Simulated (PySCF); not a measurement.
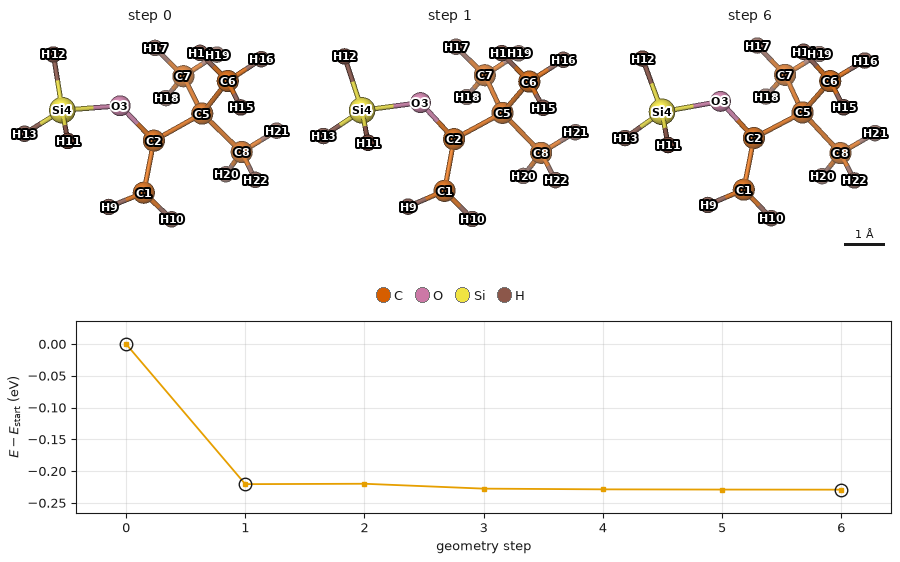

Frames of a relaxation of C6H14OSi, marked on the history of the run. Style: ball-and-stick. Shown at a tilt.

The start comes from GFN2-xTB. Its atoms were then displaced at random by about 0.01 Å.

All numbers below come from PBE0-D3(BJ)/def2-SVP geometry optimisation, gas phase in PySCF. 

Question: What happens along the run?

Answer: The atom that moves furthest after the best rigid fit is H12 (0.31 Å). By element the largest moves are H 0.31 Å, O 0.11 Å, C 0.10 Å, Si 0.07 Å. Among the contacts that change: Si4–H11 1.434 → 1.493 Å, Si4–H13 1.443 → 1.493 Å, C1–H9 1.047 → 1.093 Å, Si4–H12 1.454 → 1.486 Å. Bond angles that change, for instance: C2–O3–Si4 134.5° → 127.5°, O3–Si4–H12 98.1° → 104.9°, H11–Si4–H12 114.8° → 110.6°. The energy falls by 0.229 eV in 6 geometry steps. From step 0 to 1: H12 moves most (0.24 Å), energy −0.220 eV. From step 1 to 6: H atoms move most (0.07 Å), energy −0.009 eV.

```json
{"step": "0", "E − E(0), eV": "0.0000"}
{"step": "1", "E − E(0), eV": "-0.2204"}
{"step": "2", "E − E(0), eV": "-0.2198"}
{"step": "3", "E − E(0), eV": "-0.2275"}
{"step": "4", "E − E(0), eV": "-0.2286"}
{"step": "5", "E − E(0), eV": "-0.2289"}
{"step": "6", "E − E(0), eV": "-0.2291"}
```

Time and hardware: the PBE0-D3(BJ)/def2-SVP geometry optimisation behind this (22 atoms in its input) took 3.4 min on one thread of Arm Neoverse N1, with a peak memory of 0.76 GiB. The host was shared with other jobs, which can slow a run.
